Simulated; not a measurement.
## Frequency calculation, with input and output: CH$_{7}$BSi

CH$_{7}$BSi, SMILES CB[SiH3], computed with HF/3-21G, RHF.

The geometry was optimised with HF/3-21G. Figures and captions count atoms from 1; the log counts them from 0 in places.

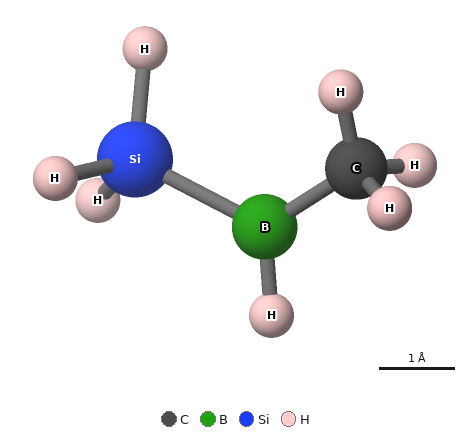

Figure 1. The structure (ball-and-stick view, seen at a tilt). Bond lengths as drawn: B–C 1.58 Å, B–H 1.19 Å, B–Si 2.05 Å, C–H 1.08 to 1.10 Å and H–Si 1.49 to 1.50 Å.

## The input
```yaml
crystal:
  periodic: [false, false, false]
  atoms:
    - {symbol: C, position_ang: [-1.109712, 0.971703, -0.577929]}
    - {symbol: B, position_ang: [0.069393, -0.066438, -0.709138]}
    - {symbol: Si, position_ang: [1.043192, -0.890980, 0.890638]}
    - {symbol: H, position_ang: [-2.038551, 0.439879, -0.812620]}
    - {symbol: H, position_ang: [-1.035404, 1.769562, -1.314076]}
    - {symbol: H, position_ang: [-1.232017, 1.408405, 0.406949]}
    - {symbol: H, position_ang: [0.408178, -0.397890, -1.804143]}
    - {symbol: H, position_ang: [1.288791, -2.352869, 0.711028]}
    - {symbol: H, position_ang: [0.309910, -0.701016, 2.177251]}
    - {symbol: H, position_ang: [2.379121, -0.231655, 1.035040]}
basis:
  gaussian:
    orbitals: 3-21G.json
hamiltonian:
  xc: hf
phonons:
  temperatures: {t_min: 298.15, t_max: 298.15, t_step: 1}
```

Machine: 1 thread of Arm Neoverse V2, 24 GiB of memory available, shared host.

Launch command:
```bash
dft run in.yaml --threads 1 --pin off --max-ram 3480MiB --events-out events.jsonl --progress --plain --runs-dir runs
```

## Log
```
Functional definition: HF
  name "HF"
  exchange = exact_x
  correlation = 0
578 factors; integrals over basis functions are off by at most 5.1e-4 eV
mean field evaluation 1: about -9621.4090 eV, gradient 1.9e1 eV
mean field evaluation 2: about -9621.4062 eV, gradient 1.9e1 eV
mean field evaluation 4: about -9622.5847 eV, gradient 1.8e0 eV
mean field evaluation 8: about -9622.5975 eV, gradient 2.7e-4 eV
mean field -9622.59748087 eV, -353.6239349912 hartree, gradient 2.3e-5 eV, S^2 0.000000; 0 other end points of the search recorded, 0 dependent functions left out
the calculation of the forces begins
reference -9622.59748087 eV, -353.6239349912 hartree; 16, 16 occupied and 29, 29 virtual orbitals, 578 factors
these checks for a lower state are left out or cut short: stability, starts, cluster_reference, orbital_swaps, neighbouring_geometries, increment
578 factors; integrals over basis functions are off by at most 5.1e-4 eV
mean field evaluation 16: about -9622.5973 eV, gradient 3.5e-5 eV
mean field -9622.59733799 eV, -353.6239297405 hartree, gradient 1.7e-6 eV, S^2 0.000000; 0 other end points of the search recorded, 0 dependent functions left out
[... from here on the field's lines of each further geometry are left out, up to the last ...]
the calculation of the forces begins
reference -9622.59747396 eV, -353.6239347373 hartree; 16, 16 occupied and 29, 29 virtual orbitals, 578 factors
these checks for a lower state are left out or cut short: stability, starts, cluster_reference, orbital_swaps, neighbouring_geometries, increment
578 factors; integrals over basis functions are off by at most 5.1e-4 eV
mean field -9622.59747394 eV, -353.6239347365 hartree, gradient 1.7e-6 eV, S^2 0.000000; 0 other end points of the search recorded, 0 dependent functions left out
the calculation of the forces begins
reference -9622.59747394 eV, -353.6239347365 hartree; 16, 16 occupied and 29, 29 virtual orbitals, 578 factors
Total energy: -9622.59748087 eV, -353.6239349912 hartree
Atom 0 at    -1.109712     0.971703    -0.577929 Å, force    -0.000312    -0.000113    -0.000833 eV/Å
Atom 1 at     0.069393    -0.066438    -0.709138 Å, force     0.000506    -0.000190    -0.000014 eV/Å
Atom 2 at     1.043192    -0.890980     0.890638 Å, force    -0.000402     0.000237    -0.000162 eV/Å
Atom 3 at    -2.038551     0.439879    -0.812620 Å, force     0.000087     0.000104     0.000344 eV/Å
Atom 4 at    -1.035404     1.769562    -1.314076 Å, force    -0.000076     0.000191     0.000127 eV/Å
Atom 5 at    -1.232017     1.408405     0.406949 Å, force    -0.000117     0.000088     0.000302 eV/Å
Atom 6 at     0.408178    -0.397890    -1.804143 Å, force     0.000011    -0.000017    -0.000065 eV/Å
Atom 7 at     1.288791    -2.352869     0.711028 Å, force    -0.000002    -0.000496     0.000008 eV/Å
Atom 8 at     0.309910    -0.701016     2.177251 Å, force    -0.000093    -0.000039     0.000284 eV/Å
Atom 9 at     2.379121    -0.231655     1.035040 Å, force     0.000398     0.000234     0.000008 eV/Å
Dipole moment:    -0.163727     0.111611    -0.127436 e Å
Vibrations: 32.60 68.36 232.44 467.62 530.68 644.24 698.85 912.28 957.11 975.83 1011.95 1033.65 1091.95 1218.52 1508.59 1614.50 1640.40 2226.72 2241.28 2251.22 2710.18 3121.20 3196.80 3249.11 cm⁻¹, zero-point energy 2.085173 eV
```

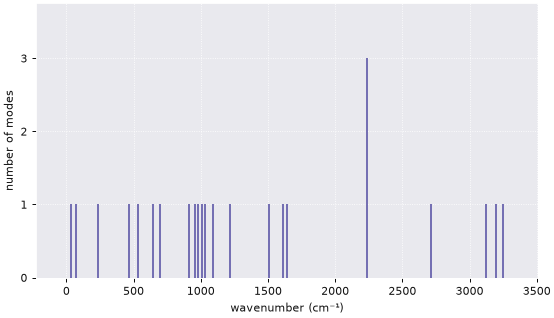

Figure 2. Harmonic vibrational wavenumbers from the force constants; neighbouring modes closer than 15 cm⁻¹ are counted in one stick. 24 modes from 33 to 3249 cm⁻¹, none imaginary.

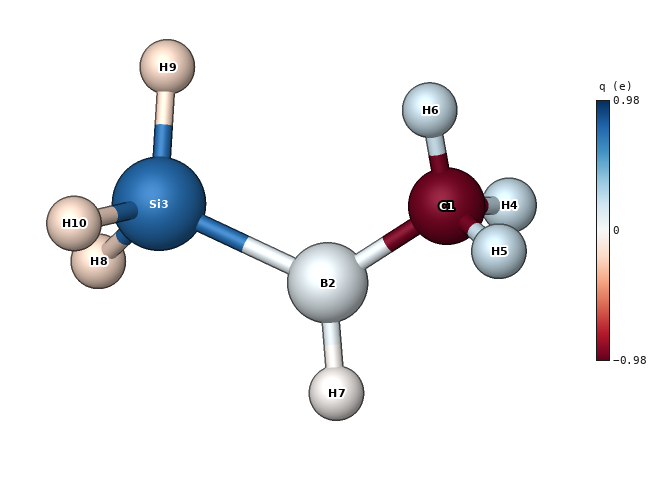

Figure 3. Mulliken charges, as the colour of each atom (ball-and-stick view, seen at a tilt; atoms are numbered from 1 in the order of the input; Mulliken charges depend strongly on the basis). By element: C −0.94, B +0.09, Si +0.75 and H −0.18 to +0.22 e.

## Summary

```json
{"quantity": "outcome", "value": "converged"}
{"quantity": "total energy", "value": "−353.623935 hartree"}
{"quantity": "basis functions", "value": "45"}
{"quantity": "largest force", "value": "0.001 eV/Å"}
{"quantity": "zero-point energy", "value": "0.076629 hartree"}
{"quantity": "dipole moment", "value": "1.13 D"}
{"quantity": "wavenumbers, lowest and highest", "value": "33 and 3249 cm⁻¹"}
{"quantity": "wall time", "value": "16 s"}
{"quantity": "peak memory", "value": "0.084 GiB"}
```
